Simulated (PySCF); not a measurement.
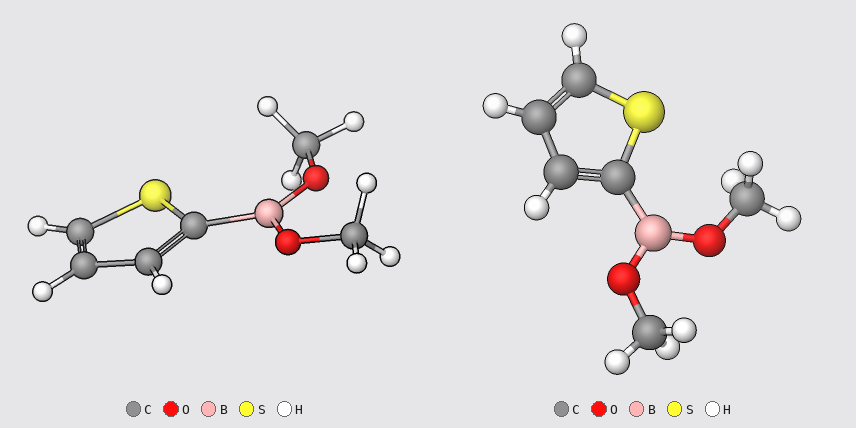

The same structure drawn twice, from different directions.

The geometry was computed by an optimisation with GFN2-xTB. No frequency run is at hand to confirm it as a minimum.

Give the formula.

Answer. C₆H₉BO₂S, 19 atoms: 6 carbon, 9 hydrogen, 1 boron, 2 oxygen and 1 sulfur.

Write the SMILES.

Answer. COB(OC)c1cccs1

Give the symmetry (Schoenflies symbol).

Answer. Cs.

The parts below concern this one geometry. Atoms keep their numbers from picture to picture.

### Ring current

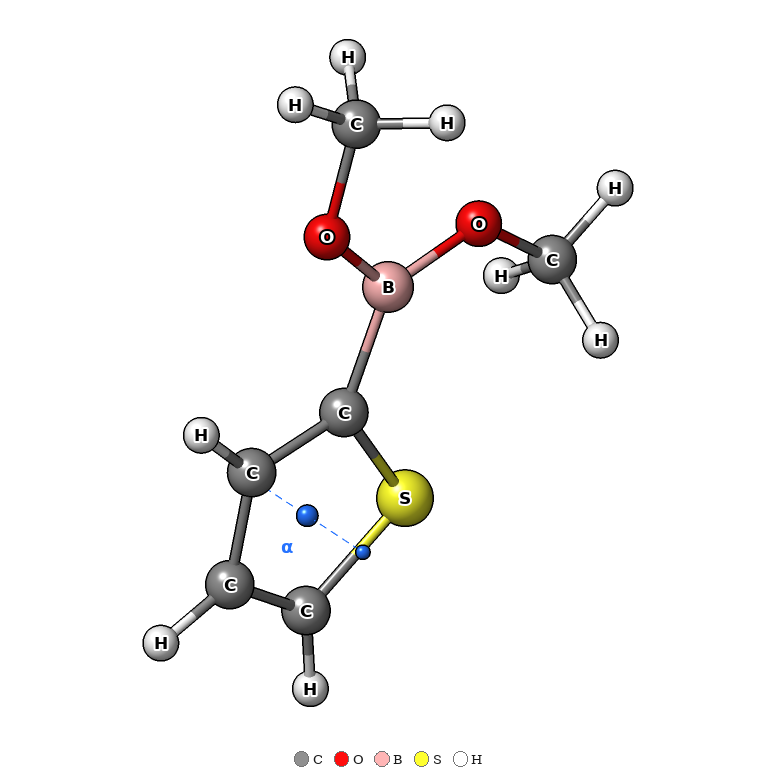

The small points mark where nucleus-independent chemical shifts (NICS) were computed: at the centre of each lettered ring and 1 Å above and below it. No frequency run is at hand to confirm it as a minimum. Method: GIAO PBE0/pcSseg-1 NMR shielding, non-relativistic, gas phase (PySCF 2.14.0).

Give NICS(0), NICS(1) and the out-of-plane component NICS(1)zz for each ring (means of the two sides).

| ring | members | NICS(0) | NICS(1) | NICS(1)zz |
| --- | --- | --- | --- | --- |
| α | C4S | −12.7 | −12.0 | −28.8 |

Values in ppm.

What do the values say about the ring currents?

Answer. Ring α: diatropic, as in an aromatic ring. NICS is one index among several.

### NMR shielding

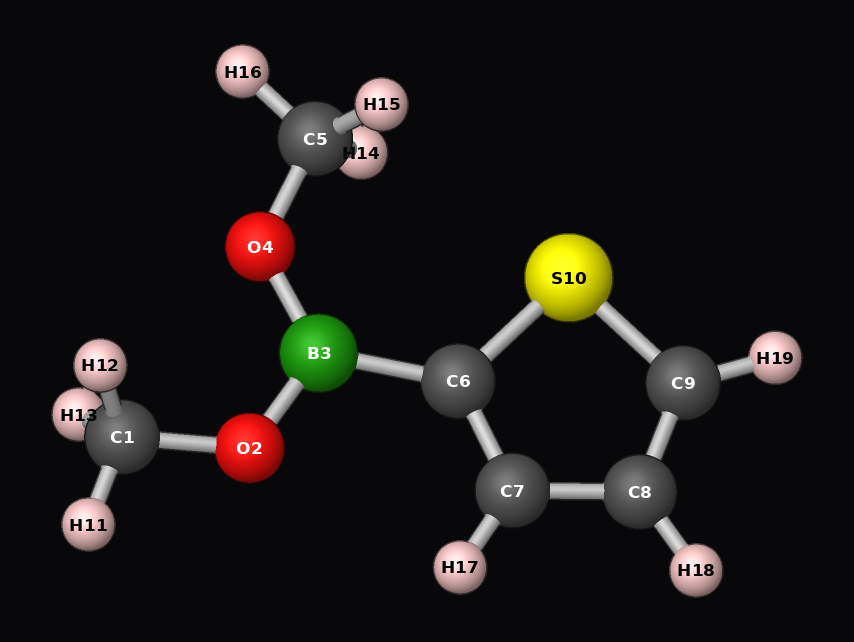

No frequency run is at hand to confirm it as a minimum. Level of theory: GIAO PBE0/pcSseg-1 NMR shielding, non-relativistic, gas phase (PySCF 2.14.0). Principal shieldings σ11 ≤ σ22 ≤ σ33, span Ω = σ33 − σ11, skew κ = 3(σiso − σ22)/Ω.

Give the shielding tensors of the S atoms.

| atom | σ11 | σ22 | σ33 | σiso | Ω | κ |
| --- | --- | --- | --- | --- | --- | --- |
| S10 | 120.1 | 246.6 | 396.5 | 254.4 | 276.4 | 0.08 |

Shieldings and span in ppm.

### Quadrupole coupling

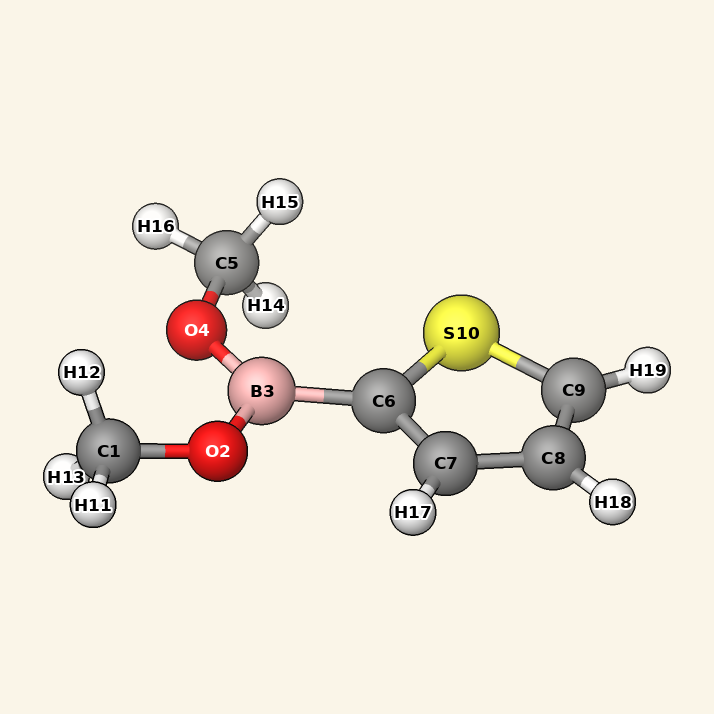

No frequency run is at hand to confirm it as a minimum. Electric field gradients from the ground-state density, PBE0/pcSseg-1 (PySCF 2.14.0), non-relativistic apart from any core potentials.

Give the largest field-gradient component, the quadrupole coupling constant and the asymmetry for 17O at O2 (Q = −25.6 mb), 11B at B3 (Q = 40.59 mb), 17O at O4 (Q = −25.6 mb), 33S at S10 (Q = −67.81 mb), 2H at H11 (Q = 2.86 mb), 2H at H12 (Q = 2.86 mb).

```csv
atom,V_zz (a.u.),e²qQ/h (MHz),η
O2,1.635,−9.83,0.09
B3,0.302,2.88,0.30
O4,1.643,−9.89,0.06
S10,1.784,−28.4,0.48
H11,0.303,0.204,0.07
H12,0.298,0.200,0.09
```

The geometry is semi-empirical. Around B such bond lengths and angles can be off by a tenth of an ångström or more and by several degrees, and values that hang on the shape move with them.

Time and hardware: the PBE0/pcSseg-1 NMR shielding run behind this (19 atoms in its input) took 67 s on one thread (processor not recorded).
